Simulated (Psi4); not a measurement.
# BrH2Sb (SbH2Br): MP2/def2-SV(P) (density fitting, core potential, density fitting for correlation, sweep point 1)

What is the vertical singlet–triplet gap of BrH2Sb (SbH2Br) at MP2/def2-SV(P) (density fitting, core potential, density fitting for correlation, sweep point 1)? 

The results are computed with Psi4 1.11.

### 1 The system as given

BrH2Sb: 4 atoms, total charge 0, spin state singlet. SMILES: `[H][Sb]([H])[Br]`. Geometry: a GFN2-xTB relaxation, a rough one for these elements and not checked as a minimum.

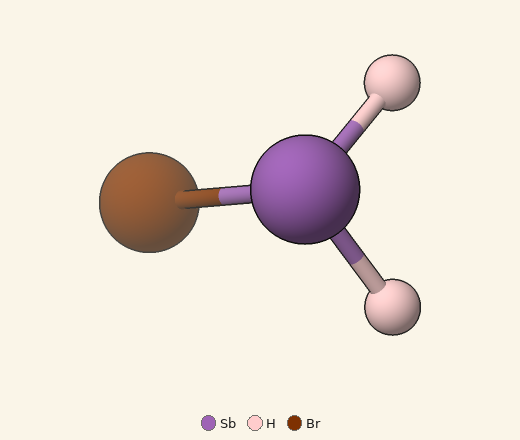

The structure, seen from a chosen angle (antimony purple, hydrogen pink, bromine brown).

### 2 A single-point energy at MP2/def2-SV(P) (density fitting, core potential, density fitting for correlation, sweep point 1)

job.dat

```
memory 1600 MB

molecule m {
  Sb     0.16009760     0.29680039     1.62571249
  H      2.75529628     0.23300323    -0.28474393
  H     -1.08190600     2.53693843    -0.33143906
  Br    -1.83348788    -3.06674204    -1.00952949
  units au
  symmetry c1
}

set globals {
  basis def2-SV(P)
  puream true
  scf_type df
  num_frozen_docc 13
}

e_tot, wfn = energy("mp2", return_wfn=True)
```

Command:

```console
psi4 -i job.dat -o job.out -n 1
```

job.out:

```text
Psi4 1.11 release

   => Loading Basis Set <=

    Name: DEF2-SV(P)
    Role: ORBITAL
    Keyword: BASIS

    !!!  WARNING: ECP capability is in beta. Please check occupations closely.  !!!

         ---------------------------------------------------------
                                   SCF
                              RHF Reference
                        1 Threads,   1525 MiB Core
         ---------------------------------------------------------

  ==> Geometry <==

    Molecular point group: c1
    Full point group: C1

    Geometry (in Bohr), charge = 0, multiplicity = 1:

       Center              X                  Y                   Z               Mass
    ------------   -----------------  -----------------  -----------------  -----------------
         SB           0.772732700858     1.304274058887     1.049688357258   120.903812000000
         H            3.367931380858     1.240476898887    -0.860768062742     1.007825032230
         H           -0.469270899142     3.544412098887    -0.907463192742     1.007825032230
         BR          -1.220852779142    -2.059268371113    -1.585553622742    78.918337600000

  Running in c1 symmetry.

[... 91 lines left out ...]
   @DF-RHF iter   1: -2812.30876671912074   -3.63690e+00   1.73023e-02 ADIIS/DIIS
[... 2 lines left out ...]
   @DF-RHF iter   4: -2812.53063095786365   -6.99098e-04   1.30938e-04 ADIIS/DIIS
[... 2 lines left out ...]
   @DF-RHF iter   7: -2812.53077477076931   -8.40781e-07   3.21311e-06 DIIS
[... 2 lines left out ...]
   @DF-RHF iter  10: -2812.53077489075349   -6.86214e-10   6.11910e-08 DIIS
[... 2 lines left out ...]
  Energy and wave function converged.
[... 32 lines left out ...]
    Nuclear Repulsion Energy =            197.5103804308773761
[... 2 lines left out ...]
    Total Energy =                      -2812.5307748907966925
[... 16 lines left out ...]
 Dipole Z            :         33.7984291          -33.1197758            0.6786533
[... 23 lines left out ...]
   => Auxiliary Basis Set <=

  Basis Set: (DEF2-SV(P) AUX)
    Blend: DEF2-SV_P_-RI
    Number of shells: 75
    Number of basis functions: 269
    Number of Cartesian functions: 339
    Spherical Harmonics?: true
    Max angular momentum: 4

	 --------------------------------------------------------
	                 NBF =    62, NAUX =   269
	 --------------------------------------------------------
	   CLASS    FOCC     OCC    AOCC    AVIR     VIR    FVIR
	   PAIRS      13      30      17      32      32       0
	 --------------------------------------------------------

	-----------------------------------------------------------
	 ==================> DF-MP2 Energies <====================
	-----------------------------------------------------------
	 Reference Energy          =   -2812.5307748907971472 [Eh]
	 Singles Energy            =      -0.0000000000000000 [Eh]
	 Same-Spin Energy          =      -0.0993101562848733 [Eh]
	 Opposite-Spin Energy      =      -0.2357782031034501 [Eh]
	 Correlation Energy        =      -0.3350883593883234 [Eh]
	 Total Energy              =   -2812.8658632501856118 [Eh]
	-----------------------------------------------------------
	 ================> DF-SCS-MP2 Energies <==================
	-----------------------------------------------------------
	 SCS Same-Spin Scale       =       0.3333333333333333 [-]
	 SCS Opposite-Spin Scale   =       1.2000000000000000 [-]
	 SCS Same-Spin Energy      =      -0.0331033854282911 [Eh]
	 SCS Opposite-Spin Energy  =      -0.2829338437241402 [Eh]
	 SCS Correlation Energy    =      -0.3160372291524313 [Eh]
	 SCS Total Energy          =   -2812.8468121199493908 [Eh]
	-----------------------------------------------------------

	total time  =          0 seconds =       0.00 minutes

    Psi4 run time: 0:00:01.83
```

It took 2.8 s on 1 thread of Intel Xeon 6975P-C (Granite Rapids), shared host; peak memory 0.22 GiB.

### 3 The triplet at the same level

job.inp

```
memory 1600 mb

molecule mol {
  0 3
  Sb     0.16009760     0.29680039     1.62571249
  H      2.75529628     0.23300323    -0.28474393
  H     -1.08190600     2.53693843    -0.33143906
  Br    -1.83348788    -3.06674204    -1.00952949
  units au
  symmetry c1
}

set basis def2-SV(P)
set reference uhf
set puream true
set scf_type df
set num_frozen_docc 13
set maxiter 100

energy('mp2')
print_variables()
```

Command:

```console
psi4 job.inp job.out -n 1
```

job.out:

```text
Psi4 1.11 release

   => Loading Basis Set <=

    Name: DEF2-SV(P)
    Role: ORBITAL
    Keyword: BASIS

    !!!  WARNING: ECP capability is in beta. Please check occupations closely.  !!!

         ---------------------------------------------------------
                                   SCF
                              UHF Reference
                        1 Threads,   1525 MiB Core
         ---------------------------------------------------------

  ==> Geometry <==

    Molecular point group: c1
    Full point group: C1

    Geometry (in Bohr), charge = 0, multiplicity = 3:

       Center              X                  Y                   Z               Mass
    ------------   -----------------  -----------------  -----------------  -----------------
         SB           0.772732700858     1.304274058887     1.049688357258   120.903812000000
         H            3.367931380858     1.240476898887    -0.860768062742     1.007825032230
         H           -0.469270899142     3.544412098887    -0.907463192742     1.007825032230
         BR          -1.220852779142    -2.059268371113    -1.585553622742    78.918337600000

  Running in c1 symmetry.

[... 90 lines left out ...]
   @DF-UHF iter SAD: -2808.67186580240468   -2.80867e+03   0.00000e+00
[... 4 lines left out ...]
   @DF-UHF iter   5: -2812.39051248780879   -1.09718e-03   1.65162e-04 DIIS/ADIIS
[... 4 lines left out ...]
   @DF-UHF iter  10: -2812.39139577689366   -1.37811e-05   8.29074e-06 DIIS
[... 4 lines left out ...]
   @DF-UHF iter  15: -2812.39139886996827   -2.56350e-08   4.58233e-07 DIIS
[... 4 lines left out ...]
   @DF-UHF iter  20: -2812.39139887734700   -5.00222e-12   8.73717e-09 DIIS
[... 7 lines left out ...]
   @S   Expected:                1.000000000E+00
[... 51 lines left out ...]
    One-Electron Energy =               -4397.6314758744756546
[... 27 lines left out ...]
 Dipole Z            :         33.8071441          -33.1197758            0.6873682
[... 38 lines left out ...]
	 Correlation Energy        =      -0.3275049718715517 [Eh]
[... 9 lines left out ...]
	 SCS Total Energy          =   -2812.6967708407132704 [Eh]
[... 30 lines left out ...]
  "SCS-MP2 TOTAL ENERGY"                 =>   -2812.696770840713
[... 2 lines left out ...]
  Array Variable Map:
  ----------------------------------------------------------------------------
  "CURRENT DIPOLE"                       =>       0.318667820272 ... 0.687368237264 1 by 3
  "SCF DIPOLE"                           =>       0.318667820272 ... 0.687368237264 1 by 3
  "SCF TOTAL ENERGIES"                   =>   -2808.671865802405 ... -2812.391398877347 1 by 21

    Psi4 run time: 0:00:02.04
```

Wall time 2.9 s (1 thread of Intel Xeon 6975P-C (Granite Rapids), shared host); peak memory 0.22 GiB.

### 4 What came out

Level: MP2/def2-SV(P) (density fitting, core potential, density fitting for correlation, sweep point 1), 13 core orbitals frozen.

| quantity | value |
| --- | --- |
| singlet: total energy | -2812.86586 Eh |
| singlet: HOMO energy (Hartree–Fock orbitals) | -9.95 eV |
| singlet: LUMO energy (Hartree–Fock orbitals) | 1.37 eV |
| singlet: HOMO–LUMO gap (Hartree–Fock orbitals) | 11.32 eV |
| singlet: correlation energy (13 core orbitals frozen) | -335.1 mEh |
| triplet: total energy | -2812.71890 Eh |
| triplet: HOMO energy (Hartree–Fock orbitals) (highest over α and β) | -6.20 eV |
| triplet: LUMO energy (Hartree–Fock orbitals) (lowest over α and β) | -2.22 eV |
| triplet: correlation energy (13 core orbitals frozen) | -327.5 mEh |
| triplet: ⟨S²⟩ | 2.016 |
| vertical energy of the triplet above the singlet | 3.999 eV |

At this shape the triplet lies 4.00 eV (386 kJ/mol) above the singlet.
